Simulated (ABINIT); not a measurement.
## Workfunction calculation, with input and output: In2H (part 1 of 3)

- system: In2H (3 atoms in the cell)
- method: Kohn-Sham DFT of a periodic cell, PBE, JTH PAW PBE v2.0, no spin polarisation (ABINIT 10.8.3)

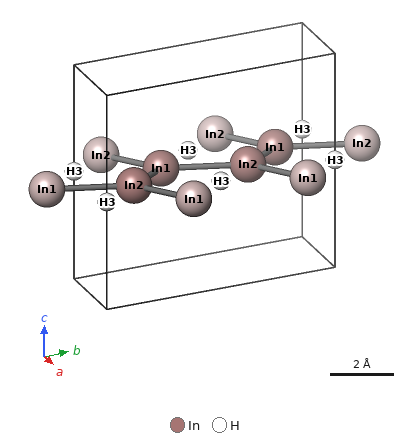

The input geometry (ball-and-stick view of the 1 × 2 repeat of the cell, with the vacuum cut short, seen slightly off an axis; neighbours outside the cell are drawn fainter; atoms are numbered from 1 in the order of the input). An atom can appear more than once, as a periodic image.

Input
```
# Pseudopotentials
pp_dirpath "./"
pseudos "In.GGA_PBE-JTH.xml, H.GGA_PBE-JTH.xml"

# Structure
acell 9.3648779613 9.36487015 48.163582057
rprim
     1.0000000000     0.0000000000     0.0000000000
    -0.5000004171     0.8660251630     0.0000000000
     0.0000000000     0.0000000000     1.0000000000
ntypat 2
znucl 49 1
natom 3
typat 1 1 2
xcart
     0.0001936184     2.8610395452     7.3519561253
     2.4776463816     1.4307004548     7.3519561253
     0.0000000000     0.0000000000     7.3745172797 Angstrom
chkprim 0
chksymtnons 0
tolsym 1.0e-6

# Plane-wave basis
ecut 25.0
pawecutdg 47.0
pawxcdev 0

# k points
kptopt 1
ngkpt 6 6 1
nshiftk 1
shiftk 0.0 0.0 0.0

# Exchange and correlation
ixc 11

# Bands and occupations
nband 18
occopt 3
tsmear 0.00183747

# SCF cycle
nstep 120
tolvrs 1.0e-9

# Output
iomode 3
prtwf 0
prteig 0
prtebands 0
enunit 2
prtvol 2
prtden 1
prtvha 1
prtvclmb 1
prtpot 1
```

Run on 4 threads of Arm Neoverse V1, 24 GiB of memory available, shared host.

Launched with:
```bash
mpirun --bind-to none -np 4 abinit run.abi > log 2>&1
```

Output
```
.Version 10.8.3 of ABINIT
 Symmetries : space group P2 (#  3); Bravais mP (primitive monocl.)
================================================================================
 Values of the parameters that define the memory need of the present run
     intxc =       0    ionmov =       0      iscf =      17    lmnmax =      18
     lnmax =       6     mgfft =     225  mpssoang =       3    mqgrid =   14864
     natom =       3  nloc_mem =       2    nspden =       1   nspinor =       1
    nsppol =       1      nsym =       2    n1xccc =       1    ntypat =       2
    occopt =       3   xclevel =       2
       mpw =       21930          nfft =      455625          nkpt =          20
Pmy_natom=         1
 PAW method is used; the additional fine FFT grid is defined by:
   mgfftf=       300    nfftf =   1080000
================================================================================
================================================================================

--------------------------------------------------------------------------------
------------- Echo of variables that govern the present computation ------------
--------------------------------------------------------------------------------
 -outvars: echo values of preprocessed input variables --------
            acell      9.3648779613E+00  9.3648701500E+00  4.8163582057E+01 Bohr
              amu      1.14820000E+02  1.00794000E+00
          chkprim           0
      chksymtnons           0
             ecut      2.50000000E+01 Hartree
           enunit           2
              ixc          11
         kptrlatt        6    0    0      0    6    0      0    0    1
          kptrlen      5.61892209E+01
            natom           3
            nband          18
            ngfft          45      45     225
          ngfftdg          60      60     300
             nkpt          20
            nstep         120
             nsym           2
           ntypat           2
           occopt           3
        pawecutdg      4.70000000E+01 Hartree
         pawxcdev           0
        prtebands           0
           prteig           0
           prtpot           1
         prtvclmb           1
           prtvha           1
           prtvol           2
            prtwf           0
            rprim      1.0000000000E+00  0.0000000000E+00  0.0000000000E+00
                      -5.0000041710E-01  8.6602516300E-01  0.0000000000E+00
                       0.0000000000E+00  0.0000000000E+00  1.0000000000E+00
          spgroup           3
           tolsym      1.00000000E-06
           tolvrs      1.00000000E-09
           tsmear      1.83747000E-03 Hartree
            typat      1  1  2
           useylm           1
           xangst      1.9361744571E-04  2.8610395438E+00  7.3519561253E+00
                       2.4776463806E+00  1.4307004534E+00  7.3519561253E+00
                       0.0000000000E+00  0.0000000000E+00  7.3745172797E+00
            xcart      3.6588394560E-04  5.4065811731E+00  1.3893183567E+01
                       4.6820730963E+00  2.7036320250E+00  1.3893183567E+01
                       0.0000000000E+00  0.0000000000E+00  1.3935817969E+01
             xred      3.3335836990E-01  6.6663860012E-01  2.8845827019E-01
                       6.6664163010E-01  3.3336139988E-01  2.8845827019E-01
                       0.0000000000E+00  0.0000000000E+00  2.8934347020E-01
            znucl       49.00000    1.00000

================================================================================

 chkinp: Checking input parameters for consistency.

================================================================================
== DATASET  1 ==================================================================

--- !DatasetInfo
iteration_state: {dtset: 1, }
dimensions: {natom: 3, nkpt: 20, mband: 18, nsppol: 1, nspinor: 1, nspden: 1, mpw: 21930, }
cutoff_energies: {ecut:  25.0, pawecutdg:  47.0, }
electrons: {nelect:   2.70000000E+01, charge:   0.00000000E+00, occopt:   3.00000000E+00, tsmear:   1.83747000E-03, }
meta: {optdriver: 0, ionmov: 0, optcell: 0, iscf: 17, paral_kgb: 0, }
...

 Exchange-correlation functional for the present dataset will be:
  GGA: Perdew-Burke-Ernzerhof functional - ixc=11
  J.P.Perdew, K.Burke, M.Ernzerhof, PRL 77, 3865 (1996)

 Real(R)+Recip(G) space primitive vectors, cartesian coordinates (Bohr,Bohr^-1):
 R(1)=  9.3648780  0.0000000  0.0000000  G(1)=  0.1067820  0.0616507  0.0000000
 R(2)= -4.6824390  8.1102132  0.0000000  G(2)=  0.0000000  0.1233013  0.0000000
 R(3)=  0.0000000  0.0000000 48.1635821  G(3)=  0.0000000  0.0000000  0.0207626
 Unit cell volume ucvol=  3.6580798E+03 bohr^3
 Angles (23,13,12)=  9.00000000E+01  9.00000000E+01  1.20000028E+02 degrees

 Coarse grid specifications (used for wave-functions):

 getcut: wavevector=  0.0000  0.0000  0.0000  ngfft=  45  45 225
         ecut(hartree)=     25.000   => boxcut(ratio)=   2.06630

 Fine grid specifications (used for densities):

 getcut: wavevector=  0.0000  0.0000  0.0000  ngfft=  60  60 300
         ecut(hartree)=     47.000   => boxcut(ratio)=   2.01831

--- Pseudopotential description ------------------------------------------------
- pspini: atom type   1  psp file is ./In.GGA_PBE-JTH.xml
 Pseudopotential format is: paw10
 basis_size (lnmax)=  6 (lmn_size= 18), orbitals=   0   0   1   1   2   2
 Spheres core radius: rc_sph= 2.50644782
 Shapefunction is BESSEL type: shapef(r,l)=aa(1,l)*jl(q(1,l)*r)+aa(2,l)*jl(q(2,l)*r)
 Radius for shape functions =  1.40569481
 Compensation charge density is not taken into account in XC energy/potential

- pspini: atom type   2  psp file is ./H.GGA_PBE-JTH.xml
 Pseudopotential format is: paw10
 basis_size (lnmax)=  3 (lmn_size=  5), orbitals=   0   0   1
 Spheres core radius: rc_sph= 0.99495033
 Shapefunction is SIN type: shapef(r)=[sin(pi*r/rshp)/(pi*r/rshp)]**2
 Radius for shape functions =  0.79672474
 Compensation charge density is not taken into account in XC energy/potential

   1.39302620E+03                                ecore*ucvol(ha*bohr**3)
--------------------------------------------------------------------------------

================================================================================

--- !BeginCycle
iteration_state: {dtset: 1, }
solver: {iscf: 17, nstep: 120, nline: 4, wfoptalg: 10, }
tolerances: {tolvrs: 1.00E-09, }
...

     iter   Etot(hartree)      deltaE(h)  residm     nres2
 ETOT  1  -116.44668700736    -1.164E+02 2.587E-01 4.373E+00
 ETOT  2  -116.57318117760    -1.265E-01 1.330E-02 1.659E+00
 ETOT  3  -116.56984500019     3.336E-03 2.869E-03 3.758E-01
 ETOT  4  -116.56774075671     2.104E-03 2.272E-03 4.975E-02
 ETOT  5  -116.56731397690     4.268E-04 1.913E-03 2.618E-02
 ETOT  6  -116.56703364383     2.803E-04 5.807E-03 8.028E-03
 ETOT  7  -116.56692859067     1.051E-04 3.275E-03 3.881E-03
 ETOT  8  -116.56681495981     1.136E-04 5.990E-03 2.269E-03
 ETOT  9  -116.56668076883     1.342E-04 2.838E-03 1.417E-03
 ETOT 10  -116.56664656872     3.420E-05 4.088E-04 9.340E-04
 ETOT 11  -116.56659874606     4.782E-05 1.995E-04 5.585E-04
 ETOT 12  -116.56657218876     2.656E-05 5.312E-05 3.326E-04
 ETOT 13  -116.56656522059     6.968E-06 2.717E-05 2.575E-04
 ETOT 14  -116.56656059147     4.629E-06 5.651E-05 1.633E-04
 ETOT 15  -116.56656476165    -4.170E-06 4.057E-05 1.239E-04
 ETOT 16  -116.56655995819     4.803E-06 7.240E-05 9.078E-05
 ETOT 17  -116.56656606178    -6.104E-06 1.450E-04 7.370E-05
 ETOT 18  -116.56656546208     5.997E-07 5.472E-04 6.276E-05
 ETOT 19  -116.56657143519    -5.973E-06 1.701E-04 4.927E-05
 ETOT 20  -116.56657004091     1.394E-06 6.072E-05 4.187E-05
 ETOT 21  -116.56657187607    -1.835E-06 4.201E-05 3.606E-05
 ETOT 22  -116.56657572433    -3.848E-06 2.652E-05 3.289E-05
 ETOT 23  -116.56657761486    -1.891E-06 3.740E-05 2.964E-05
 ETOT 24  -116.56657997652    -2.362E-06 2.081E-05 2.635E-05
 ETOT 25  -116.56659081025    -1.083E-05 4.091E-06 1.460E-05
 ETOT 26  -116.56660209662    -1.129E-05 2.234E-05 7.844E-06
 ETOT 27  -116.56662517839    -2.308E-05 1.154E-03 3.991E-07
 ETOT 28  -116.56662633044    -1.152E-06 2.487E-04 2.085E-07
 ETOT 29  -116.56662686590    -5.355E-07 1.151E-04 6.796E-08
 ETOT 30  -116.56662719880    -3.329E-07 1.002E-04 6.441E-09
 ETOT 31  -116.56662721787    -1.907E-08 4.743E-05 4.004E-09
 ETOT 32  -116.56662720069     1.718E-08 6.499E-05 5.422E-09
 ETOT 33  -116.56662719922     1.466E-09 5.534E-05 5.465E-09
 ETOT 34  -116.56662723665    -3.743E-08 5.237E-05 1.005E-09
 ETOT 35  -116.56662723969    -3.039E-09 5.780E-05 7.592E-10

 At SCF step   35       nres2   =  7.59E-10 < tolvrs=  1.00E-09 =>converged.

 Cartesian components of stress tensor (hartree/bohr^3)
  sigma(1 1)= -2.28564376E-06  sigma(3 2)=  0.00000000E+00
  sigma(2 2)= -2.23977328E-06  sigma(3 1)=  0.00000000E+00
  sigma(3 3)=  1.07909196E-06  sigma(2 1)=  3.69800478E-08

--- !ResultsGS
iteration_state: {dtset: 1, }
comment   : Summary of ground state results
lattice_vectors:
- [  9.3648780,   0.0000000,   0.0000000, ]
- [ -4.6824390,   8.1102132,   0.0000000, ]
- [  0.0000000,   0.0000000,  48.1635821, ]
lattice_lengths: [   9.36488,    9.36487,   48.16358, ]
lattice_angles: [ 90.000,  90.000, 120.000, ] # degrees, (23, 13, 12)
lattice_volume:   3.6580798E+03
convergence: {deltae: -3.039E-09, res2:  7.592E-10, residm:  5.780E-05, diffor: null, }
etotal    :  -1.16566627E+02
entropy   :   0.00000000E+00
fermie    :  -1.09020760E-01
cartesian_stress_tensor: # hartree/bohr^3
- [ -2.28564376E-06,   3.69800478E-08,   0.00000000E+00, ]
- [  3.69800478E-08,  -2.23977328E-06,   0.00000000E+00, ]
- [  0.00000000E+00,   0.00000000E+00,   1.07909196E-06, ]
pressure_GPa:   3.3798E-02
xred      :
- [  3.3336E-01,   6.6664E-01,   2.8846E-01, In]
- [  6.6664E-01,   3.3336E-01,   2.8846E-01, In]
- [  0.0000E+00,   0.0000E+00,   2.8934E-01,  H]
cartesian_forces: # hartree/bohr
- [ -3.96560564E-05,   2.44696155E-05,   6.04012668E-06, ]
- [  3.96560564E-05,  -2.44696155E-05,   6.04012668E-06, ]
- [ -0.00000000E+00,  -0.00000000E+00,  -1.20802534E-05, ]
force_length_stats: {min:   1.20802534E-05, max:   4.69877434E-05, mean:   3.53519134E-05, }
...

 Integrated electronic density in atomic spheres:
 ------------------------------------------------
 Atom  Sphere_radius  Integrated_density
    1        2.50645         11.12241869
    2        2.50645         11.12241869
    3        0.99495          0.35814362

================================================================================

 ----iterations are completed or convergence reached----

 Mean square residual over all n,k,spin=   25.409E-08; max=  57.796E-06
   0.0000  0.0000  0.0000    1  6.70226E-07 kpt; spin; max resid(k); each band:
  3.54E-16 1.58E-17 1.36E-17 2.35E-17 2.28E-17 6.20E-18 7.73E-18 2.67E-18
  4.45E-18 1.78E-16 4.06E-14 1.55E-12 3.96E-14 1.07E-15 1.32E-15 4.74E-16
  5.35E-10 6.70E-07
   0.1667  0.0000  0.0000    1  2.27248E-06 kpt; spin; max resid(k); each band:
  5.86E-16 1.34E-17 4.19E-16 1.45E-17 1.26E-17 2.23E-17 5.29E-18 7.97E-16
  6.65E-16 7.74E-18 4.04E-14 2.45E-15 1.53E-12 4.27E-14 4.77E-16 2.34E-12
  5.21E-10 2.27E-06
   0.3333  0.0000  0.0000    1  7.55722E-06 kpt; spin; max resid(k); each band:
  8.51E-16 8.86E-18 8.90E-16 1.64E-17 5.40E-17 2.74E-17 7.89E-16 5.11E-18
  6.43E-16 4.40E-18 3.70E-14 5.04E-15 5.65E-15 3.74E-16 1.28E-13 2.72E-12
  6.81E-11 7.56E-06
   0.5000  0.0000  0.0000    1  1.06999E-08 kpt; spin; max resid(k); each band:
  5.86E-16 6.59E-18 7.55E-16 1.62E-17 7.94E-17 3.20E-17 8.59E-16 1.27E-17
  7.83E-16 2.08E-18 3.38E-14 2.95E-14 6.84E-15 3.58E-16 8.96E-14 2.05E-13
  9.04E-12 1.07E-08
   0.0000  0.1667  0.0000    1  1.22991E-05 kpt; spin; max resid(k); each band:
  5.87E-16 1.40E-17 4.19E-16 1.89E-17 1.54E-17 2.47E-17 8.83E-18 7.97E-16
  6.66E-16 8.52E-18 4.08E-14 2.48E-15 1.52E-12 4.41E-14 4.76E-16 3.25E-12
  2.29E-10 1.23E-05
   0.1667  0.1667  0.0000    1  4.16315E-10 kpt; spin; max resid(k); each band:
  8.07E-16 9.93E-16 5.13E-16 1.45E-17 3.70E-17 2.34E-17 8.74E-18 7.85E-16
  4.98E-16 1.61E-16 3.83E-14 1.03E-15 3.51E-15 2.17E-13 2.58E-14 1.83E-15
  4.43E-14 4.16E-10
   0.3333  0.1667  0.0000    1  2.90635E-09 kpt; spin; max resid(k); each band:
  1.84E-16 7.36E-16 8.20E-16 2.07E-17 5.34E-17 3.38E-17 9.34E-16 4.88E-18
  7.86E-16 7.34E-17 3.41E-14 4.53E-15 4.79E-15 1.51E-13 1.22E-14 1.28E-13
  1.76E-10 2.91E-09
   0.5000  0.1667  0.0000    1  2.11777E-09 kpt; spin; max resid(k); each band:
  1.87E-16 7.29E-16 8.18E-16 2.04E-17 5.28E-17 3.49E-17 9.34E-16 4.58E-18
  7.86E-16 7.47E-17 3.42E-14 4.51E-15 4.81E-15 1.54E-13 1.22E-14 1.30E-13
  8.93E-10 2.12E-09
  -0.3333  0.1667  0.0000    1  4.11333E-10 kpt; spin; max resid(k); each band:
  8.10E-16 9.95E-16 5.14E-16 1.94E-17 3.76E-17 3.01E-17 6.73E-18 7.90E-16
  4.99E-16 1.65E-16 3.83E-14 1.03E-15 3.48E-15 1.18E-13 2.58E-14 1.82E-15
  4.58E-14 4.11E-10
  -0.1667  0.1667  0.0000    1  5.77964E-05 kpt; spin; max resid(k); each band:
  5.88E-16 1.76E-17 4.23E-16 1.50E-17 1.69E-17 2.09E-17 6.00E-18 8.01E-16
  6.69E-16 6.18E-18 4.07E-14 2.46E-15 1.62E-12 4.32E-14 1.05E-15 2.79E-12
  4.51E-10 5.78E-05
   0.0000  0.3333  0.0000    1  5.54018E-06 kpt; spin; max resid(k); each band:
  8.52E-16 8.90E-18 8.92E-16 1.17E-17 7.56E-17 3.13E-17 7.89E-16 7.57E-18
  6.44E-16 4.82E-18 3.74E-14 4.86E-15 5.46E-15 3.82E-16 1.29E-13 3.60E-12
  5.16E-11 5.54E-06
   0.1667  0.3333  0.0000    1  4.15572E-09 kpt; spin; max resid(k); each band:
  1.84E-16 7.37E-16 8.20E-16 2.05E-17 5.58E-17 3.54E-17 9.34E-16 5.58E-18
  7.86E-16 7.35E-17 3.37E-14 4.47E-15 4.84E-15 1.54E-13 1.21E-14 1.25E-13
  1.27E-09 4.16E-09
   0.3333  0.3333  0.0000    1  2.81368E-09 kpt; spin; max resid(k); each band:
  1.14E-17 8.40E-16 8.34E-16 1.77E-16 4.02E-17 3.84E-17 4.70E-18 9.29E-16
  9.26E-16 1.93E-18 3.97E-15 2.13E-15 3.11E-15 1.05E-13 5.85E-14 3.17E-14
  3.28E-13 2.81E-09
   0.5000  0.3333  0.0000    1  2.89047E-09 kpt; spin; max resid(k); each band:
  1.89E-16 7.33E-16 8.23E-16 2.06E-17 5.34E-17 3.31E-17 9.37E-16 4.21E-18
  7.88E-16 7.58E-17 3.42E-14 4.47E-15 4.83E-15 1.54E-13 1.22E-14 1.30E-13
  1.75E-10 2.89E-09
  -0.3333  0.3333  0.0000    1  5.24925E-06 kpt; spin; max resid(k); each band:
  8.51E-16 9.33E-18 8.94E-16 1.56E-17 5.54E-17 2.77E-17 7.93E-16 4.83E-18
  6.47E-16 4.52E-18 3.70E-14 4.98E-15 5.56E-15 3.74E-16 1.29E-13 3.55E-12
  1.10E-10 5.25E-06
  -0.1667  0.3333  0.0000    1  4.11177E-10 kpt; spin; max resid(k); each band:
  8.10E-16 9.95E-16 5.15E-16 1.54E-17 3.93E-17 2.59E-17 6.03E-18 7.91E-16
  4.99E-16 1.65E-16 3.83E-14 1.04E-15 3.51E-15 1.19E-13 2.58E-14 1.83E-15
  4.52E-14 4.11E-10
   0.0000  0.5000  0.0000    1  1.04200E-08 kpt; spin; max resid(k); each band:
  5.87E-16 7.84E-18 7.57E-16 1.23E-17 7.77E-17 2.40E-17 8.60E-16 6.31E-18
  7.83E-16 2.10E-18 3.39E-14 2.92E-14 6.82E-15 3.62E-16 1.15E-13 2.03E-13
  8.86E-12 1.04E-08
   0.1667  0.5000  0.0000    1  1.41392E-08 kpt; spin; max resid(k); each band:
  1.87E-16 7.30E-16 8.19E-16 2.04E-17 5.47E-17 3.82E-17 9.35E-16 4.78E-18
  7.86E-16 7.48E-17 3.40E-14 4.47E-15 4.82E-15 1.50E-13 1.21E-14 1.26E-13
  7.97E-10 1.41E-08
   0.3333  0.5000  0.0000    1  1.97466E-08 kpt; spin; max resid(k); each band:
  1.89E-16 7.34E-16 8.23E-16 2.10E-17 5.57E-17 3.38E-17 9.37E-16 3.79E-18
  7.88E-16 7.58E-17 3.40E-14 4.49E-15 4.79E-15 1.49E-13 1.22E-14 1.29E-13
  1.19E-09 1.97E-08
   0.5000  0.5000  0.0000    1  1.04312E-08 kpt; spin; max resid(k); each band:
  5.91E-16 8.16E-18 7.63E-16 1.78E-17 9.53E-17 2.42E-17 8.64E-16 3.64E-18
  7.87E-16 1.16E-18 3.40E-14 2.96E-14 6.84E-15 3.34E-16 6.31E-14 2.06E-13
  9.03E-12 1.04E-08
 reduced coordinates (array xred) for    3 atoms
```
